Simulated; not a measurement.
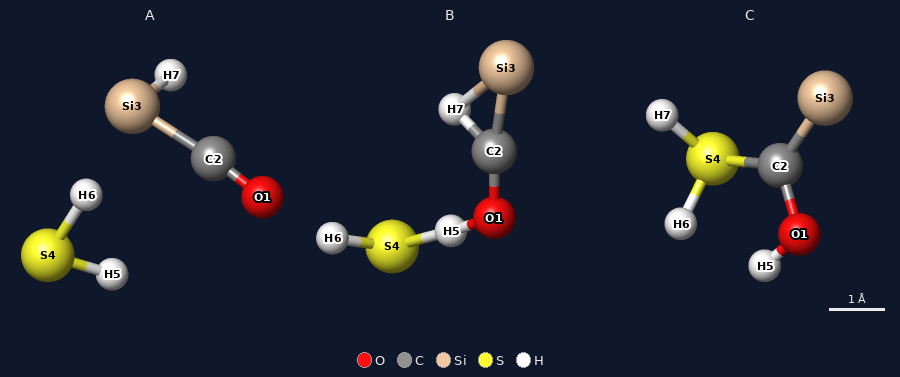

3 geometries from one relaxation of CH3OSSi (charge −1), in shuffled order. Style: ball-and-stick. Shown at a tilt.



All numbers below come from an electronic-structure code, RKS PBE-D4/def2-SVPD. Settings: force threshold 0.03 eV/Å; at most 250 steps.

> Put them in the order of the run, from the start to the converged end.

C, B, A. They are steps 0, 25, 65, at +524.3 kJ/mol, +65.5 kJ/mol relative to the last. The largest moves after the best rigid fit, 2.14 Å, are those of S4 and H7. Largest moves by element: S 2.14 Å, H 2.13 Å, Si 1.74 Å, O 1.50 Å, C 0.94 Å. Among the contacts that change: O1–H5 0.969 → 4.274 Å, S4–H7 1.360 → 4.032 Å, C2–S4 1.908 → 4.067 Å, Si3–H6 3.990 → 2.060 Å. New bonds form, among them: S4–H5 (2.57 → 1.36 Å), Si3–H7 (3.40 → 1.54 Å). Bonds break, among them: C2–S4 (1.91 → 4.07 Å), O1–H5 (0.97 → 4.27 Å), S4–H7 (1.36 → 4.03 Å). Among the angles between lasting bonds that change: O1–C2–Si3 116.9° → 172.1°. After 63 accepted moves (65 points after the start) the energy has fallen by 524.3 kJ/mol. Largest force component: 3 eV/Å at the start, 0.02 eV/Å at the end. The line search rejected the trial steps at points 28, 61 of the run, counted from 0. The run took 2.3 min on 2 threads of Arm Neoverse V2 (shared host).
